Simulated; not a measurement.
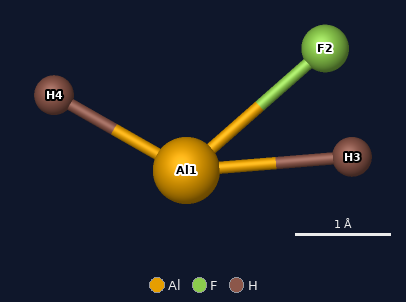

Fig. 1: The input geometry (ball-and-stick view, seen on its broad side; atoms are numbered from 1 in the order of the input). Sticks mark near contacts. Bond lengths as drawn: Al–F 1.95 Å and Al–H 1.61 to 1.75 Å.

# Run report: AlH₂F, molecular dynamics (part 1 of 5)

AlH₂F, computed with RKS B3LYP-D4/def2-TZVP.

It belongs to a series of runs on one base structure; here: dynamics from the highest image of the converged band. Figures and captions count atoms from 1; the log counts them from 0 in places.

Input:
```yaml
crystal:
  periodic: [false, false, false]
  atoms:
    - { symbol: Al, position_ang: [0.244826, 0.0, -0.468368] }
    - { symbol: F, position_ang: [0.982158, 0.0, 1.335619] }
    - { symbol: H, position_ang: [1.745014, 0.0, 0.430686] }
    - { symbol: H, position_ang: [-1.359898, 0.0, -0.367135] }
basis:
  gaussian: { orbitals: def2-TZVP }
hamiltonian:
  xc: b3lyp
  dispersion: d4
md:
  timestep: 0.5
  n_steps: 200
  ensemble: nve
  temperature: 300.0
  initial_velocities: maxwell_boltzmann
  seed: 8760
```

Run on 1 thread of Arm Neoverse V2, 24 GiB of memory available, shared host.

Launch command:
```bash
dft run input.yaml --threads 1 --pin off --max-ram 2048MiB --backend cpu --events-out ev --progress --plain --runs-dir out
```

Output:
```
Engine: dft, aarch64-unknown-linux-gnu
Functional definition: B3LYP
  parameter a0 = 0.2
  parameter ax = 0.72
  parameter ac = 0.81
  exchange = (1 - a0 - ax)*slater_x + ax*b88_x + a0*exact_x
  correlation = (1 - ac)*vwn_rpa_c + ac*lyp_c
503 factors; their error is unknown
mean field evaluation 1: about -9344.2024 eV, gradient 3.7e1 eV
mean field evaluation 2: about -9331.2544 eV, gradient 9.7e1 eV
mean field evaluation 4: about -9346.6653 eV, gradient 1.6e0 eV
mean field evaluation 8: about -9346.6730 eV, gradient 1.5e-2 eV
mean field evaluation 16: about -9346.6901 eV, gradient 1.8e-5 eV
mean field -9346.69007666 eV, -343.4845249031 hartree, gradient 1.8e-5 eV, S^2 0.000000; 0 other end points of the search recorded, 0 dependent functions left out
the calculation of the forces begins
reference -9346.69028502 eV, -343.4845325603 hartree; 12, 12 occupied and 68, 68 virtual orbitals, 503 factors
md step     0: t =     0.00 fs  T =   300.0 K  F+E_penalty+E_count = -9346.74196875 eV  E_kin = 0.077556 eV  conserved = -9346.66441275 eV  (27 SCF iters)
these checks for a lower state are left out or cut short: starts, cluster_reference, orbital_swaps, neighbouring_geometries, increment
503 factors; their error is unknown
mean field -9346.68947108 eV, -343.4845026486 hartree, gradient 2.5e-5 eV, S^2 0.000000; 0 other end points of the search recorded, 0 dependent functions left out
the calculation of the forces begins
reference -9346.68967917 eV, -343.4845102958 hartree; 12, 12 occupied and 68, 68 virtual orbitals, 503 factors
md step     1: t =     0.50 fs  T =   298.7 K  F+E_penalty+E_count = -9346.74163924 eV  E_kin = 0.077232 eV  conserved = -9346.66440769 eV  (29 SCF iters)
[... from here on the SCF iterations and repeated set-up lines of each step are left out, up to the last step ...]
md step     2: t =     1.00 fs  T =   295.7 K  F+E_penalty+E_count = -9346.74083112 eV  E_kin = 0.076443 eV  conserved = -9346.66438841 eV  (29 SCF iters)
md step     3: t =     1.50 fs  T =   292.1 K  F+E_penalty+E_count = -9346.73986329 eV  E_kin = 0.075507 eV  conserved = -9346.66435670 eV  (29 SCF iters)
md step     4: t =     2.00 fs  T =   289.9 K  F+E_penalty+E_count = -9346.73925426 eV  E_kin = 0.074938 eV  conserved = -9346.66431600 eV  (28 SCF iters)
md step     5: t =     2.50 fs  T =   291.7 K  F+E_penalty+E_count = -9346.73966911 eV  E_kin = 0.075398 eV  conserved = -9346.66427127 eV  (28 SCF iters)
md step     6: t =     3.00 fs  T =   300.2 K  F+E_penalty+E_count = -9346.74184214 eV  E_kin = 0.077613 eV  conserved = -9346.66422909 eV  (28 SCF iters)
md step     7: t =     3.50 fs  T =   318.3 K  F+E_penalty+E_count = -9346.74647650 eV  E_kin = 0.082279 eV  conserved = -9346.66419742 eV  (28 SCF iters)
md step     8: t =     4.00 fs  T =   347.9 K  F+E_penalty+E_count = -9346.75412417 eV  E_kin = 0.089939 eV  conserved = -9346.66418537 eV  (28 SCF iters)
md step     9: t =     4.50 fs  T =   390.1 K  F+E_penalty+E_count = -9346.76505086 eV  E_kin = 0.100848 eV  conserved = -9346.66420281 eV  (28 SCF iters)
md step    10: t =     5.00 fs  T =   444.2 K  F+E_penalty+E_count = -9346.77909311 eV  E_kin = 0.114833 eV  conserved = -9346.66426009 eV  (28 SCF iters)
md step    11: t =     5.50 fs  T =   507.3 K  F+E_penalty+E_count = -9346.79552045 eV  E_kin = 0.131157 eV  conserved = -9346.66436386 eV  (28 SCF iters, 3 dispersion substeps)
md step    12: t =     6.00 fs  T =   574.1 K  F+E_penalty+E_count = -9346.81294333 eV  E_kin = 0.148428 eV  conserved = -9346.66451517 eV  (28 SCF iters, 3 dispersion substeps)
md step    13: t =     6.50 fs  T =   636.9 K  F+E_penalty+E_count = -9346.82934716 eV  E_kin = 0.164650 eV  conserved = -9346.66469671 eV  (28 SCF iters, 3 dispersion substeps)
md step    14: t =     7.00 fs  T =   686.7 K  F+E_penalty+E_count = -9346.84239094 eV  E_kin = 0.177528 eV  conserved = -9346.66486258 eV  (28 SCF iters, 3 dispersion substeps)
md step    15: t =     7.50 fs  T =   716.3 K  F+E_penalty+E_count = -9346.85011721 eV  E_kin = 0.185181 eV  conserved = -9346.66493649 eV  (28 SCF iters, 3 dispersion substeps)
md step    16: t =     8.00 fs  T =   724.2 K  F+E_penalty+E_count = -9346.85205831 eV  E_kin = 0.187218 eV  conserved = -9346.66484045 eV  (28 SCF iters, 3 dispersion substeps)
md step    17: t =     8.50 fs  T =   718.4 K  F+E_penalty+E_count = -9346.85028158 eV  E_kin = 0.185720 eV  conserved = -9346.66456161 eV  (28 SCF iters, 3 dispersion substeps)
md step    18: t =     9.00 fs  T =   716.3 K  F+E_penalty+E_count = -9346.84940192 eV  E_kin = 0.185183 eV  conserved = -9346.66421878 eV  (27 SCF iters, 3 dispersion substeps)
md step    19: t =     9.50 fs  T =   737.6 K  F+E_penalty+E_count = -9346.85470683 eV  E_kin = 0.190674 eV  conserved = -9346.66403270 eV  (25 SCF iters, 3 dispersion substeps)
md step    20: t =    10.00 fs  T =   792.1 K  F+E_penalty+E_count = -9346.86894075 eV  E_kin = 0.204775 eV  conserved = -9346.66416538 eV  (28 SCF iters, 3 dispersion substeps)
md step    21: t =    10.50 fs  T =   872.2 K  F+E_penalty+E_count = -9346.89004858 eV  E_kin = 0.225482 eV  conserved = -9346.66456611 eV  (27 SCF iters, 3 dispersion substeps)
md step    22: t =    11.00 fs  T =   955.3 K  F+E_penalty+E_count = -9346.91198057 eV  E_kin = 0.246976 eV  conserved = -9346.66500448 eV  (27 SCF iters, 3 dispersion substeps)
md step    23: t =    11.50 fs  T =  1016.6 K  F+E_penalty+E_count = -9346.92807554 eV  E_kin = 0.262820 eV  conserved = -9346.66525524 eV  (28 SCF iters, 3 dispersion substeps)
md step    24: t =    12.00 fs  T =  1041.3 K  F+E_penalty+E_count = -9346.93442769 eV  E_kin = 0.269192 eV  conserved = -9346.66523607 eV  (27 SCF iters, 3 dispersion substeps)
md step    25: t =    12.50 fs  T =  1029.8 K  F+E_penalty+E_count = -9346.93122041 eV  E_kin = 0.266218 eV  conserved = -9346.66500269 eV  (27 SCF iters, 3 dispersion substeps)
md step    26: t =    13.00 fs  T =   995.4 K  F+E_penalty+E_count = -9346.92199347 eV  E_kin = 0.257325 eV  conserved = -9346.66466820 eV  (28 SCF iters, 3 dispersion substeps)
md step    27: t =    13.50 fs  T =   957.8 K  F+E_penalty+E_count = -9346.91196016 eV  E_kin = 0.247623 eV  conserved = -9346.66433715 eV  (28 SCF iters, 3 dispersion substeps)
md step    28: t =    14.00 fs  T =   937.2 K  F+E_penalty+E_count = -9346.90636098 eV  E_kin = 0.242277 eV  conserved = -9346.66408387 eV  (28 SCF iters, 3 dispersion substeps)
md step    29: t =    14.50 fs  T =   948.8 K  F+E_penalty+E_count = -9346.90923769 eV  E_kin = 0.245280 eV  conserved = -9346.66395802 eV  (28 SCF iters, 3 dispersion substeps)
md step    30: t =    15.00 fs  T =  1000.3 K  F+E_penalty+E_count = -9346.92259277 eV  E_kin = 0.258596 eV  conserved = -9346.66399630 eV  (28 SCF iters, 3 dispersion substeps)
md step    31: t =    15.50 fs  T =  1089.2 K  F+E_penalty+E_count = -9346.94579661 eV  E_kin = 0.281573 eV  conserved = -9346.66422381 eV  (28 SCF iters, 3 dispersion substeps)
md step    32: t =    16.00 fs  T =  1201.5 K  F+E_penalty+E_count = -9346.97525235 eV  E_kin = 0.310618 eV  conserved = -9346.66463396 eV  (28 SCF iters, 3 dispersion substeps)
md step    33: t =    16.50 fs  T =  1313.2 K  F+E_penalty+E_count = -9347.00463145 eV  E_kin = 0.339485 eV  conserved = -9346.66514668 eV  (28 SCF iters, 3 dispersion substeps)
md step    34: t =    17.00 fs  T =  1395.3 K  F+E_penalty+E_count = -9347.02628854 eV  E_kin = 0.360722 eV  conserved = -9346.66556613 eV  (28 SCF iters, 3 dispersion substeps)
md step    35: t =    17.50 fs  T =  1426.4 K  F+E_penalty+E_count = -9347.03436901 eV  E_kin = 0.368760 eV  conserved = -9346.66560938 eV  (28 SCF iters, 3 dispersion substeps)
md step    36: t =    18.00 fs  T =  1407.6 K  F+E_penalty+E_count = -9347.02897617 eV  E_kin = 0.363883 eV  conserved = -9346.66509366 eV  (28 SCF iters, 3 dispersion substeps)
md step    37: t =    18.50 fs  T =  1370.4 K  F+E_penalty+E_count = -9347.01850169 eV  E_kin = 0.354276 eV  conserved = -9346.66422613 eV  (27 SCF iters, 3 dispersion substeps)
md step    38: t =    19.00 fs  T =  1363.5 K  F+E_penalty+E_count = -9347.01613112 eV  E_kin = 0.352496 eV  conserved = -9346.66363523 eV  (25 SCF iters, 3 dispersion substeps)
md step    39: t =    19.50 fs  T =  1418.7 K  F+E_penalty+E_count = -9347.03059431 eV  E_kin = 0.366750 eV  conserved = -9346.66384395 eV  (27 SCF iters, 3 dispersion substeps)
md step    40: t =    20.00 fs  T =  1524.3 K  F+E_penalty+E_count = -9347.05875172 eV  E_kin = 0.394059 eV  conserved = -9346.66469297 eV  (27 SCF iters, 3 dispersion substeps)
md step    41: t =    20.50 fs  T =  1633.8 K  F+E_penalty+E_count = -9347.08788337 eV  E_kin = 0.422370 eV  conserved = -9346.66551380 eV  (27 SCF iters, 3 dispersion substeps)
md step    42: t =    21.00 fs  T =  1700.2 K  F+E_penalty+E_count = -9347.10533864 eV  E_kin = 0.439538 eV  conserved = -9346.66580082 eV  (27 SCF iters, 3 dispersion substeps)
md step    43: t =    21.50 fs  T =  1704.7 K  F+E_penalty+E_count = -9347.10622233 eV  E_kin = 0.440695 eV  conserved = -9346.66552684 eV  (27 SCF iters, 3 dispersion substeps)
md step    44: t =    22.00 fs  T =  1660.6 K  F+E_penalty+E_count = -9347.09425400 eV  E_kin = 0.429298 eV  conserved = -9346.66495634 eV  (28 SCF iters, 3 dispersion substeps)
md step    45: t =    22.50 fs  T =  1600.1 K  F+E_penalty+E_count = -9347.07802771 eV  E_kin = 0.413654 eV  conserved = -9346.66437336 eV  (27 SCF iters, 3 dispersion substeps)
md step    46: t =    23.00 fs  T =  1557.5 K  F+E_penalty+E_count = -9347.06661546 eV  E_kin = 0.402651 eV  conserved = -9346.66396430 eV  (28 SCF iters, 3 dispersion substeps)
md step    47: t =    23.50 fs  T =  1557.6 K  F+E_penalty+E_count = -9347.06648481 eV  E_kin = 0.402661 eV  conserved = -9346.66382366 eV  (27 SCF iters, 3 dispersion substeps)
md step    48: t =    24.00 fs  T =  1608.6 K  F+E_penalty+E_count = -9347.07985454 eV  E_kin = 0.415866 eV  conserved = -9346.66398825 eV  (27 SCF iters, 3 dispersion substeps)
md step    49: t =    24.50 fs  T =  1700.6 K  F+E_penalty+E_count = -9347.10407837 eV  E_kin = 0.439634 eV  conserved = -9346.66444478 eV  (27 SCF iters, 3 dispersion substeps)
md step    50: t =    25.00 fs  T =  1806.0 K  F+E_penalty+E_count = -9347.13197214 eV  E_kin = 0.466875 eV  conserved = -9346.66509679 eV  (28 SCF iters, 3 dispersion substeps)
md step    51: t =    25.50 fs  T =  1887.1 K  F+E_penalty+E_count = -9347.15355622 eV  E_kin = 0.487844 eV  conserved = -9346.66571214 eV  (28 SCF iters, 3 dispersion substeps)
md step    52: t =    26.00 fs  T =  1910.6 K  F+E_penalty+E_count = -9347.15986796 eV  E_kin = 0.493939 eV  conserved = -9346.66592918 eV  (27 SCF iters, 3 dispersion substeps)
md step    53: t =    26.50 fs  T =  1868.4 K  F+E_penalty+E_count = -9347.14846378 eV  E_kin = 0.483014 eV  conserved = -9346.66544939 eV  (28 SCF iters, 3 dispersion substeps)
md step    54: t =    27.00 fs  T =  1791.2 K  F+E_penalty+E_count = -9347.12746949 eV  E_kin = 0.463049 eV  conserved = -9346.66442014 eV  (28 SCF iters, 3 dispersion substeps)
md step    55: t =    27.50 fs  T =  1737.5 K  F+E_penalty+E_count = -9347.11276276 eV  E_kin = 0.449176 eV  conserved = -9346.66358693 eV  (29 SCF iters, 3 dispersion substeps)
md step    56: t =    28.00 fs  T =  1752.7 K  F+E_penalty+E_count = -9347.11680607 eV  E_kin = 0.453107 eV  conserved = -9346.66369862 eV  (29 SCF iters, 3 dispersion substeps)
md step    57: t =    28.50 fs  T =  1830.7 K  F+E_penalty+E_count = -9347.13794300 eV  E_kin = 0.473278 eV  conserved = -9346.66466477 eV  (25 SCF iters, 3 dispersion substeps)
md step    58: t =    29.00 fs  T =  1918.7 K  F+E_penalty+E_count = -9347.16168529 eV  E_kin = 0.496025 eV  conserved = -9346.66566047 eV  (28 SCF iters, 3 dispersion substeps)
md step    59: t =    29.50 fs  T =  1959.5 K  F+E_penalty+E_count = -9347.17257964 eV  E_kin = 0.506560 eV  conserved = -9346.66601933 eV  (28 SCF iters, 3 dispersion substeps)
md step    60: t =    30.00 fs  T =  1928.9 K  F+E_penalty+E_count = -9347.16434586 eV  E_kin = 0.498651 eV  conserved = -9346.66569501 eV  (28 SCF iters, 3 dispersion substeps)
md step    61: t =    30.50 fs  T =  1841.9 K  F+E_penalty+E_count = -9347.14120362 eV  E_kin = 0.476180 eV  conserved = -9346.66502331 eV  (28 SCF iters, 3 dispersion substeps)
md step    62: t =    31.00 fs  T =  1736.0 K  F+E_penalty+E_count = -9347.11315768 eV  E_kin = 0.448800 eV  conserved = -9346.66435805 eV  (28 SCF iters, 3 dispersion substeps)
md step    63: t =    31.50 fs  T =  1650.1 K  F+E_penalty+E_count = -9347.09051449 eV  E_kin = 0.426595 eV  conserved = -9346.66391996 eV  (27 SCF iters, 3 dispersion substeps)
md step    64: t =    32.00 fs  T =  1610.7 K  F+E_penalty+E_count = -9347.08020521 eV  E_kin = 0.416398 eV  conserved = -9346.66380722 eV  (27 SCF iters, 3 dispersion substeps)
md step    65: t =    32.50 fs  T =  1624.6 K  F+E_penalty+E_count = -9347.08403656 eV  E_kin = 0.419996 eV  conserved = -9346.66404045 eV  (28 SCF iters, 3 dispersion substeps)
md step    66: t =    33.00 fs  T =  1677.8 K  F+E_penalty+E_count = -9347.09831741 eV  E_kin = 0.433743 eV  conserved = -9346.66457461 eV  (28 SCF iters, 3 dispersion substeps)
md step    67: t =    33.50 fs  T =  1738.5 K  F+E_penalty+E_count = -9347.11470495 eV  E_kin = 0.449440 eV  conserved = -9346.66526522 eV  (28 SCF iters, 3 dispersion substeps)
md step    68: t =    34.00 fs  T =  1767.4 K  F+E_penalty+E_count = -9347.12272326 eV  E_kin = 0.456901 eV  conserved = -9346.66582246 eV  (28 SCF iters, 3 dispersion substeps)
md step    69: t =    34.50 fs  T =  1735.2 K  F+E_penalty+E_count = -9347.11444874 eV  E_kin = 0.448593 eV  conserved = -9346.66585525 eV  (28 SCF iters, 3 dispersion substeps)
md step    70: t =    35.00 fs  T =  1644.8 K  F+E_penalty+E_count = -9347.09034862 eV  E_kin = 0.425210 eV  conserved = -9346.66513869 eV  (29 SCF iters, 3 dispersion substeps)
md step    71: t =    35.50 fs  T =  1539.8 K  F+E_penalty+E_count = -9347.06208204 eV  E_kin = 0.398067 eV  conserved = -9346.66401546 eV  (29 SCF iters, 3 dispersion substeps)
md step    72: t =    36.00 fs  T =  1483.2 K  F+E_penalty+E_count = -9347.04680637 eV  E_kin = 0.383439 eV  conserved = -9346.66336739 eV  (29 SCF iters, 3 dispersion substeps)
md step    73: t =    36.50 fs  T =  1510.1 K  F+E_penalty+E_count = -9347.05417989 eV  E_kin = 0.390386 eV  conserved = -9346.66379408 eV  (29 SCF iters, 3 dispersion substeps)
md step    74: t =    37.00 fs  T =  1597.3 K  F+E_penalty+E_count = -9347.07783433 eV  E_kin = 0.412927 eV  conserved = -9346.66490683 eV  (29 SCF iters, 3 dispersion substeps)
md step    75: t =    37.50 fs  T =  1683.0 K  F+E_penalty+E_count = -9347.10088667 eV  E_kin = 0.435093 eV  conserved = -9346.66579383 eV  (25 SCF iters, 3 dispersion substeps)
md step    76: t =    38.00 fs  T =  1714.6 K  F+E_penalty+E_count = -9347.10921581 eV  E_kin = 0.443269 eV  conserved = -9346.66594656 eV  (28 SCF iters, 3 dispersion substeps)
md step    77: t =    38.50 fs  T =  1678.9 K  F+E_penalty+E_count = -9347.09950340 eV  E_kin = 0.434019 eV  conserved = -9346.66548478 eV  (28 SCF iters, 3 dispersion substeps)
md step    78: t =    39.00 fs  T =  1598.7 K  F+E_penalty+E_count = -9347.07808734 eV  E_kin = 0.413293 eV  conserved = -9346.66479443 eV  (27 SCF iters, 3 dispersion substeps)
md step    79: t =    39.50 fs  T =  1513.0 K  F+E_penalty+E_count = -9347.05533747 eV  E_kin = 0.391136 eV  conserved = -9346.66420111 eV  (27 SCF iters, 3 dispersion substeps)
md step    80: t =    40.00 fs  T =  1456.8 K  F+E_penalty+E_count = -9347.04048394 eV  E_kin = 0.376602 eV  conserved = -9346.66388220 eV  (27 SCF iters, 3 dispersion substeps)
md step    81: t =    40.50 fs  T =  1449.3 K  F+E_penalty+E_count = -9347.03857969 eV  E_kin = 0.374676 eV  conserved = -9346.66390405 eV  (27 SCF iters, 3 dispersion substeps)
md step    82: t =    41.00 fs  T =  1489.3 K  F+E_penalty+E_count = -9347.04928296 eV  E_kin = 0.385019 eV  conserved = -9346.66426358 eV  (27 SCF iters, 3 dispersion substeps)
md step    83: t =    41.50 fs  T =  1555.1 K  F+E_penalty+E_count = -9347.06691852 eV  E_kin = 0.402033 eV  conserved = -9346.66488504 eV  (27 SCF iters, 3 dispersion substeps)
md step    84: t =    42.00 fs  T =  1610.3 K  F+E_penalty+E_count = -9347.08186510 eV  E_kin = 0.416291 eV  conserved = -9346.66557375 eV  (27 SCF iters, 3 dispersion substeps)
md step    85: t =    42.50 fs  T =  1616.4 K  F+E_penalty+E_count = -9347.08386633 eV  E_kin = 0.417883 eV  conserved = -9346.66598363 eV  (27 SCF iters, 3 dispersion substeps)
md step    86: t =    43.00 fs  T =  1554.1 K  F+E_penalty+E_count = -9347.06748349 eV  E_kin = 0.401754 eV  conserved = -9346.66572958 eV  (27 SCF iters, 3 dispersion substeps)
md step    87: t =    43.50 fs  T =  1442.4 K  F+E_penalty+E_count = -9347.03763429 eV  E_kin = 0.372887 eV  conserved = -9346.66474699 eV  (28 SCF iters, 3 dispersion substeps)
md step    88: t =    44.00 fs  T =  1339.3 K  F+E_penalty+E_count = -9347.00986235 eV  E_kin = 0.346228 eV  conserved = -9346.66363441 eV  (28 SCF iters, 3 dispersion substeps)
md step    89: t =    44.50 fs  T =  1306.2 K  F+E_penalty+E_count = -9347.00101285 eV  E_kin = 0.337691 eV  conserved = -9346.66332171 eV  (28 SCF iters, 3 dispersion substeps)
md step    90: t =    45.00 fs  T =  1360.3 K  F+E_penalty+E_count = -9347.01575535 eV  E_kin = 0.351665 eV  conserved = -9346.66408985 eV  (28 SCF iters, 3 dispersion substeps)
md step    91: t =    45.50 fs  T =  1459.7 K  F+E_penalty+E_count = -9347.04260332 eV  E_kin = 0.377372 eV  conserved = -9346.66523162 eV  (28 SCF iters, 3 dispersion substeps)
md step    92: t =    46.00 fs  T =  1540.0 K  F+E_penalty+E_count = -9347.06399952 eV  E_kin = 0.398122 eV  conserved = -9346.66587741 eV  (27 SCF iters, 3 dispersion substeps)
md step    93: t =    46.50 fs  T =  1560.7 K  F+E_penalty+E_count = -9347.06923812 eV  E_kin = 0.403474 eV  conserved = -9346.66576430 eV  (27 SCF iters, 3 dispersion substeps)
md step    94: t =    47.00 fs  T =  1523.6 K  F+E_penalty+E_count = -9347.05904622 eV  E_kin = 0.393877 eV  conserved = -9346.66516909 eV  (24 SCF iters, 3 dispersion substeps)
md step    95: t =    47.50 fs  T =  1460.1 K  F+E_penalty+E_count = -9347.04196541 eV  E_kin = 0.377478 eV  conserved = -9346.66448781 eV  (27 SCF iters, 3 dispersion substeps)
md step    96: t =    48.00 fs  T =  1409.4 K  F+E_penalty+E_count = -9347.02836479 eV  E_kin = 0.364370 eV  conserved = -9346.66399508 eV  (28 SCF iters, 3 dispersion substeps)
md step    97: t =    48.50 fs  T =  1400.8 K  F+E_penalty+E_count = -9347.02594887 eV  E_kin = 0.362128 eV  conserved = -9346.66382135 eV  (28 SCF iters, 3 dispersion substeps)
md step    98: t =    49.00 fs  T =  1444.6 K  F+E_penalty+E_count = -9347.03745662 eV  E_kin = 0.373453 eV  conserved = -9346.66400342 eV  (28 SCF iters, 3 dispersion substeps)
md step    99: t =    49.50 fs  T =  1529.7 K  F+E_penalty+E_count = -9347.05997593 eV  E_kin = 0.395465 eV  conserved = -9346.66451107 eV  (28 SCF iters, 3 dispersion substeps)
md step   100: t =    50.00 fs  T =  1625.8 K  F+E_penalty+E_count = -9347.08551892 eV  E_kin = 0.420297 eV  conserved = -9346.66522233 eV  (28 SCF iters, 3 dispersion substeps)
md step   101: t =    50.50 fs  T =  1691.6 K  F+E_penalty+E_count = -9347.10319390 eV  E_kin = 0.437324 eV  conserved = -9346.66587010 eV  (28 SCF iters, 3 dispersion substeps)
md step   102: t =    51.00 fs  T =  1692.5 K  F+E_penalty+E_count = -9347.10360631 eV  E_kin = 0.437554 eV  conserved = -9346.66605240 eV  (28 SCF iters, 3 dispersion substeps)
md step   103: t =    51.50 fs  T =  1622.8 K  F+E_penalty+E_count = -9347.08497807 eV  E_kin = 0.419521 eV  conserved = -9346.66545743 eV  (29 SCF iters, 3 dispersion substeps)
md step   104: t =    52.00 fs  T =  1520.3 K  F+E_penalty+E_count = -9347.05731582 eV  E_kin = 0.393020 eV  conserved = -9346.66429583 eV  (29 SCF iters, 3 dispersion substeps)
md step   105: t =    52.50 fs  T =  1451.1 K  F+E_penalty+E_count = -9347.03855885 eV  E_kin = 0.375130 eV  conserved = -9346.66342860 eV  (30 SCF iters, 3 dispersion substeps)
md step   106: t =    53.00 fs  T =  1462.5 K  F+E_penalty+E_count = -9347.04171189 eV  E_kin = 0.378079 eV  conserved = -9346.66363325 eV  (30 SCF iters, 3 dispersion substeps)
md step   107: t =    53.50 fs  T =  1543.5 K  F+E_penalty+E_count = -9347.06373681 eV  E_kin = 0.399035 eV  conserved = -9346.66470143 eV  (29 SCF iters, 3 dispersion substeps)
md step   108: t =    54.00 fs  T =  1635.5 K  F+E_penalty+E_count = -9347.08850149 eV  E_kin = 0.422807 eV  conserved = -9346.66569443 eV  (28 SCF iters, 3 dispersion substeps)
```

Time and hardware: the B3LYP-D4/def2-TZVP dynamics run behind this (4 atoms in its input) took 3.2 min on one thread of Arm Neoverse V2. The machine was shared, and the program was a development build.
